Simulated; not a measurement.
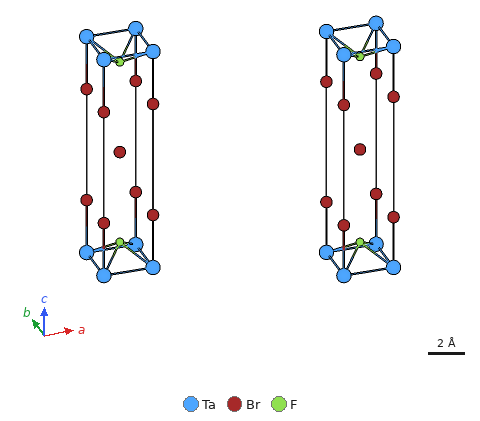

Two geometries of crystalline TaBr$_{3}$F$_{2}$ (a generated structure, set up in P4/mmm) (coarse preliminary run), drawn at one scale. One is the start of a relaxation, the other its converged end. Style: ball-and-stick. Shown: the cell of the calculation, from a free direction.

The calculation used DFT PBE, scalar-relativistic, plane waves, PAW. Settings: plane-wave cutoff 420 eV; k-point mesh 6 × 6 × 2; occupations gaussian; smearing width 0.1 eV; collinear spin; cell and atoms relaxed; force threshold 0.04 eV/Å; at most 70 steps.

**Which one is relaxed?**

The right one is the relaxed one. After 3 accepted moves (4 points after the start) the energy has fallen by 37.2 meV per cell of the calculation. Largest force component: 0.14 eV/Å at the start, 0.0017 eV/Å at the end. Pressure: 0.46 GPa at the start and 0.14 GPa at the end. At 1 point the geometry stayed and the basis and grid were re-selected for the new cell (energy shift of 9.4 meV per cell of the calculation at most each time). The largest moves relative to the cell, 0.22 Å, are those of Br atoms. By element the largest moves are Br 0.22 Å, F 0.04 Å. Ta stays in place. Cell: a = b 2.935 → 2.966 Å (+1.1 %), c 13.770 → 14.085 Å (+2.3 %). Volume +4.5 %. Some distances before and after: Br–Ta 3.345 → 3.206 Å, Ta–Ta 2.935 → 2.966 Å, F–Ta 2.372 → 2.384 Å. The space group stays P4/mmm (No. 123).

Limits of the set-up: without a dispersion correction the spacing of layers or molecules that only dispersion holds together is unreliable.

Run time: the PBE cell relaxation behind this (6 atoms in its input) needed 1.9 min of wall time on one thread of Intel Xeon at 2.5 GHz (Skylake/Cascade Lake), with a peak memory of 0.49 GiB. Launch command: `dft run input.yaml --threads 1 --pin off --max-ram 2560MiB --backend cpu --events-out ev --progress --plain --runs-dir out`. The host was shared, so the time is rough. The program was a development build.
